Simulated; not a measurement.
# ThH: 7 runs along one coordinate

System: ThH (2 atoms in the cell).
Method: DFT PBEsol, scalar-relativistic, plane waves, PAW, no spin polarisation.

The 7 runs differ only in the geometry, by an even scaling of the cell at fixed fractional positions. The structure was built on a prototype by a generator; it need not be a known phase.

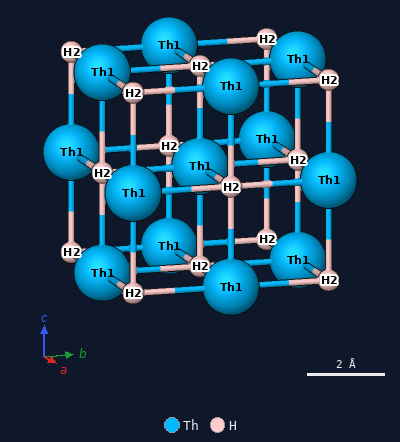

Figure 1. The structure of run 4 (ball-and-stick view of the cell 4 times as large as that of the calculation, set on its symmetry axes, seen slightly off an axis; atoms are numbered from 1 in the order of the input).

**Input of run 4**
```yaml
crystal:
  lattice:
    - [0.0, 2.6850958217, 2.6850958217]
    - [2.6850958217, 0.0, 2.6850958217]
    - [2.6850958217, 2.6850958217, 0.0]
  atoms:
    - { symbol: Th, position: [0.5, 0.5, 0.5] }
    - { symbol: H, position: [0.0, 0.0, 0.0] }
basis:
  ecutwfc: 420
  ecutrho_ratio: 4
kpoints:
  mp_grid: { grid: [6, 6, 6] }
hamiltonian:
  xc: pbesol
scf:
  occupations: { method: gaussian, width: 0.05 }
output:
  forces: true
  stress: true
  eigenvalues: true
```

Command:
```bash
dft run input.yaml --threads 4 --pin off --max-ram 4096MiB --backend cpu --events-out ev --progress --plain --runs-dir out
```

Run 5 differs from it as follows:
```diff
-    - [0.0, 2.6850958217, 2.6850958217]
-    - [2.6850958217, 0.0, 2.6850958217]
-    - [2.6850958217, 2.6850958217, 0.0]
+    - [0.0, 2.7313996767, 2.7313996767]
+    - [2.7313996767, 0.0, 2.7313996767]
+    - [2.7313996767, 2.7313996767, 0.0]
```

**Results, with one run withheld**

| run | volume per atom (Å³) | free energy per atom, from the lowest run given (meV) | pressure (GPa) |
| --- | --- | --- | --- |
| 1 | 16.806 | 0.00 | −0.11 |
| 2 | 17.471 | 7.46 | −3.38 |
| 3 | 18.391 | 37.82 | −7.04 |
| 4 | 19.359 | 89.66 | −9.98 |
| 5 | 20.378 | ? | ? |
| 6 | 21.450 | 249.77 | −14.16 |
| 7 | 22.579 | 354.83 | −15.58 |

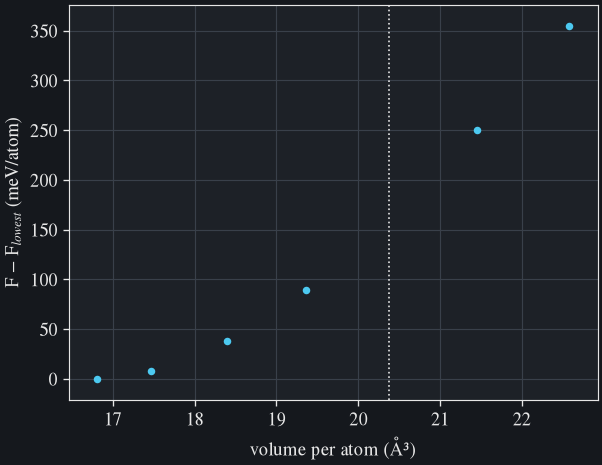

Figure 2. Free energy per atom of the runs given; the dotted line marks run 5.

Estimate the energy of run 5 from the others.

A cubic polynomial in V^(−2/3) (the Birch–Murnaghan form), fitted to the 6 runs given, misses them by at most 0.05 meV per atom. With x = V^(−2/3) − 0.13965 Å⁻², it reads F = 77.664 − 12124 x + 4.7895e+05 x² − 4.6176e+05 x³ (meV per atom). At run 5 it gives 160.88 meV per atom, and the run itself gives 160.88. The slope of the fit gives a pressure −dF/dV of −12.33 GPa there, and the run prints −12.31 GPa. The fit has no minimum inside this range.

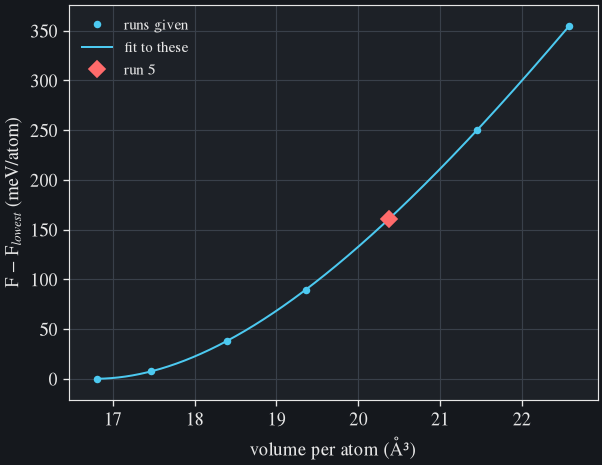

Figure 3. The fit and the withheld run.

**Output, shortened to warnings, some set-up lines, iterations and results (run 5)**
```
Basis set: ecut = 420 eV, 821 PW (Γ), exchange–correlation on 54×54×54 points (8 copies of the dense FFT grid, shifted against one another)
Symmetry: 48 space group operations
k-points: 16 of 216
Initial density: superposition of atomic densities (neutral atoms: chi_scale 0, normalization atom), corrected by the library's trained network
[...]
SCF iter   1: F=—  HF=-13072.082474 eV  |F-HF|=—  |Δ(HF+E_count)|=         —  Δρ=6.10e-3  dr2=1.29e-2  ethr=1.77e-3  ⟨swp⟩=4.2  Hψ=854  notcnv=0
SCF iter   2: F=—  HF=-13072.080326 eV  |F-HF|=—  |Δ(HF+E_count)|=   2.15e-3  Δρ=2.52e-3  dr2=1.62e-3  ethr=9.92e-5  ⟨swp⟩=2.0  Hψ=369  notcnv=0  defer=9
SCF iter   3: F=—  HF=-13072.080435 eV  |F-HF|=—  |Δ(HF+E_count)|=   1.09e-4  Δρ=7.25e-4  dr2=1.33e-4  ethr=1.24e-5  ⟨swp⟩=2.0  Hψ=194  notcnv=0  defer=9
SCF iter   4: F=—  HF=-13072.080437 eV  |F-HF|=—  |Δ(HF+E_count)|=   2.86e-6  Δρ=1.14e-4  dr2=6.24e-6  ethr=1.02e-6  ⟨swp⟩=2.9  Hψ=267  notcnv=0  defer=9
SCF iter   5: F=—  HF=-13072.080431 eV  |F-HF|=—  |Δ(HF+E_count)|=   6.27e-6  Δρ=2.28e-5  dr2=8.52e-8  ethr=4.80e-8  ⟨swp⟩=2.1  Hψ=249  notcnv=0  defer=9
SCF iter   6: F=-13072.080431 eV  HF=-13072.080431 eV  |F-HF|=1.69e-9  |Δ(HF+E_count)|=   1.63e-8  Δρ=2.08e-6  dr2=2.06e-9  ethr=6.55e-10  ⟨swp⟩=4.7  Hψ=755  notcnv=0
SCF 1 converged in 6 iterations: F = -13072.080431 eV  dr2 = 2.06e-9
SCF converged after 6 iterations
Free energy (F): -13072.080431 eV
Harris-Foulkes:  -13072.080431 eV  (|F-HF|=1.69e-9)
Internal energy: -13072.078128 eV  (E = F + TS)
E sigma→0 (E₀):  -13072.079280 eV
Entropy (-TS):   -0.002303 eV (-1.152 meV/atom)
Fermi energy:    12.554645 eV
--- Per-component energies (eV) ---
  E_band       = -37.159287
  E_kinetic    = 233.250395
  E_local      = -380.482540  (includes V_loc(G=0)·N_el)
  E_nonlocal   = 160.247435
  E_hartree    = 92.095315
  E_xc         = -392.796111
  E_vxc        = -186.715338  (∫ρ·V_xc dr)
  E_paw        = -11873.864097  (= ΣΔE_a)
  E_vpaw       = -47.649538  (= ΣTr[D̂ρ^β])
  E_aug_tail   = -0.001001  (compensation charges beyond the density's cutoff)
  E_ewald      = -910.664853
  E_core_change = 0.137329  (= ΣΔE_core)
  E_smearing   = -0.002303  (= −TS)
  E_closure    = -0.000000  (closes the sum)
  Σ components = -13072.080431   (vs F -13072.080431, Δ=0.00e0)
--- Forces (eV/Å), atoms counted from 1 ---
  atom   1  Th     0.00000000    -0.00000000    -0.00000000
  atom   2  H     -0.00000000     0.00000000     0.00000000
  max |Σ_I F_I| component: 6.05e-30 eV/Å
--- Stress (GPa, compression-positive) ---
      -12.307419      -0.000000       0.000000
       -0.000000     -12.307419      -0.000000
        0.000000       0.000000     -12.307419
  P = ⅓ Tr σ = -12.3074 GPa (-123.074 kbar)
```

Notes: Spin–orbit coupling is left out, which matters for Th.

Run times: 7 timed runs behind this (PBEsol single point; inputs of 2 atoms) took 0.34 to 0.8 s of wall time each (median 0.37 s), on 4 threads of Arm Neoverse V2. The hosts were shared, and the program was a development build.
